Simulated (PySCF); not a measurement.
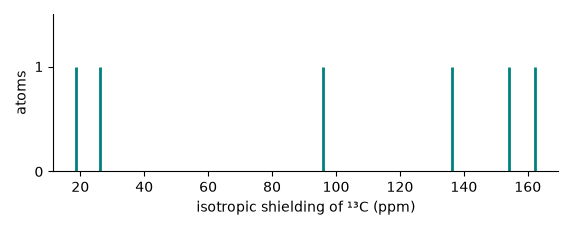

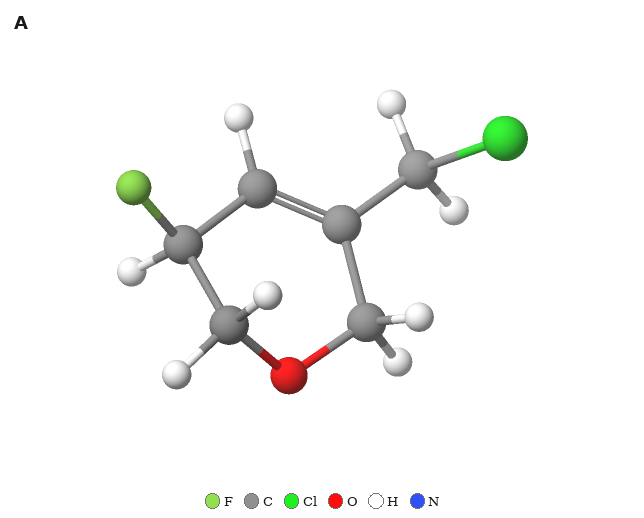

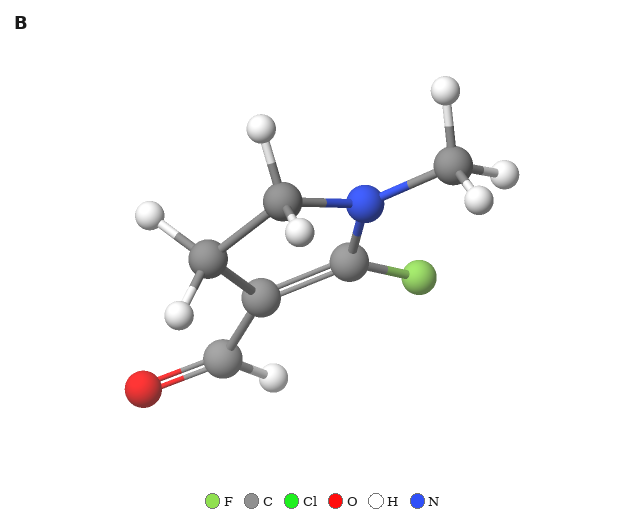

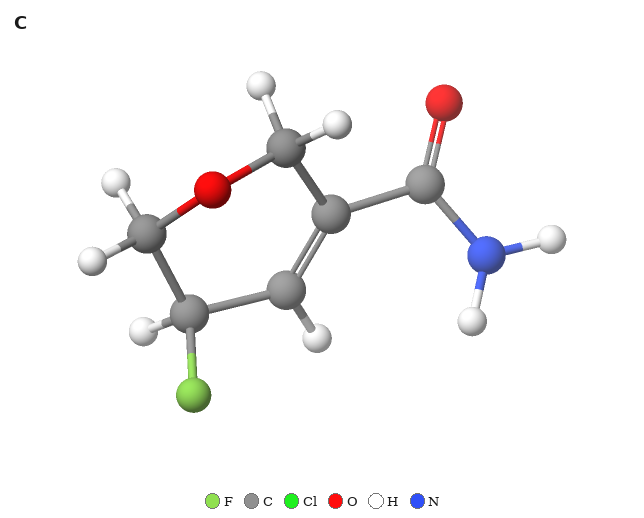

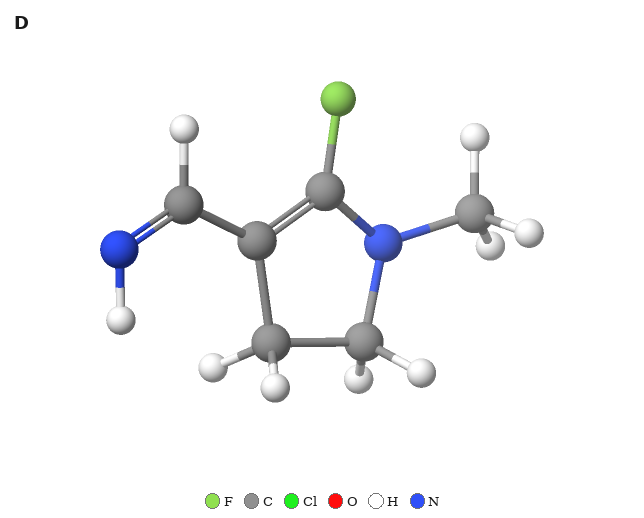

The sticks are computed shieldings of one of the molecules, for one fixed geometry (GFN2-xTB) with near-equal lines merged to their mean. Low shielding means a high chemical shift. Method: GIAO PBE0/pcSseg-1 NMR shielding, non-relativistic, gas phase (PySCF 2.14.0).

Question: Which molecule gives this pattern?

Answer: D, `[H]/N=C\C1=C(F)N(C)CC1`. Its 6 C atoms give lines at 18.7, 26.1, 96.0, 136.3, 154.0, 162.4 ppm.

Run times: 4 timed runs behind this (PBE0/pcSseg-1 NMR shielding; inputs of 17 to 18 atoms) took 27 to 42 s of wall time each, on one thread of Arm Neoverse V2. The hosts were shared, so the times are rough.
